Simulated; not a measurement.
# States layer by layer in Y/Al(100)

The density of states of Y/Al(100), projected onto the atoms of each layer (PBE, 6 × 6 k-points in the plane). Symbols along the top name the layers, the dashed line is the Fermi level. The brightest or darkest 1 % of values share one colour.

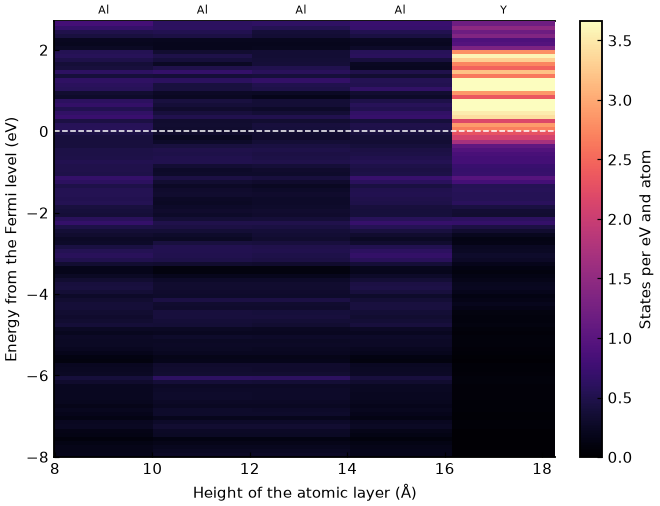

Within 1 eV of the Fermi level the Y layer at 17.2 Å (one atom a cell, where full layers have four) has the most states, 2.24 per eV and atom, and the Al layers at 11.0 and 13.0 Å the fewest, 0.37. There is one Y atom to 32.8 Å² of surface. Y sits on the upper face alone, in hollows; whether it would rather sit elsewhere isn't told here. The lower face is bare. Only some of the empty bands were computed, so the map stops below the last of them and may lack states near its top.

Measured cost: 2.1 min on 2 threads of Intel Xeon Platinum 8259CL at 2.50GHz (Skylake/Cascade Lake), shared host (relaxation of atoms and DOS, PBE, YAl16, 17 atoms, k-mesh 6×6×1, cutoff 420 eV).
